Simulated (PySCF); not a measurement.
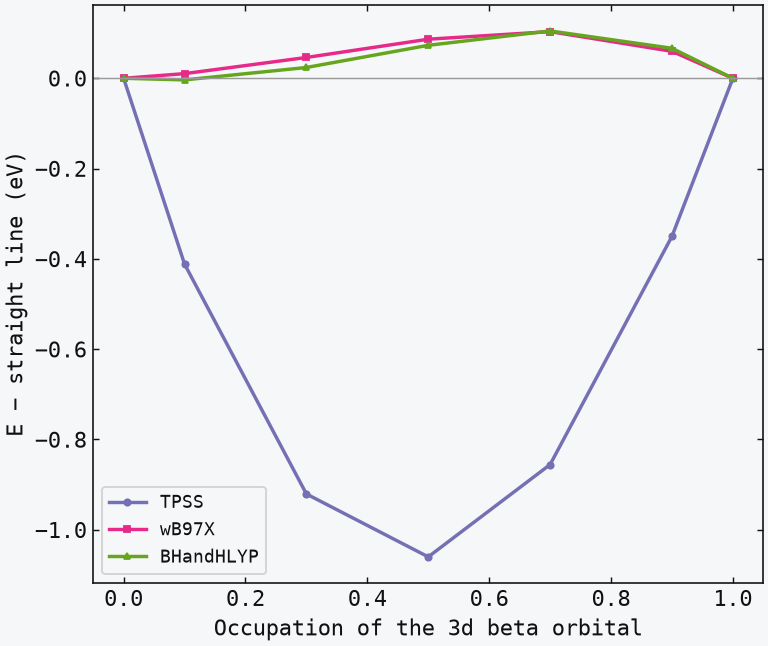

One 3d beta orbital of Co⁻ ([Ar] 3d⁸ 4s²) is emptied in steps. The plot gives the energy less the straight line between the integer ends. PySCF, aug-cc-pVTZ, non-relativistic, unrestricted single determinants, no spin-orbit coupling.

### Describe the curvature of each method.

TPSS: convex (delocalisation error), largest departure −1.1 eV, removal energy 1.742 eV; wB97X: concave (localisation error), largest departure 0.10 eV, removal energy 1.279 eV; BHandHLYP: S-shaped, convex at low filling and concave at high, largest departure 0.10 eV, removal energy 0.5424 eV. The measured removal energy is 0.6623 eV. The exact energy is a straight line between whole electron numbers.

Cost: 3 timed runs behind this needed 25 to 62 s of wall time each, on one thread of Arm Neoverse V1. The hosts were shared, so the times are rough.
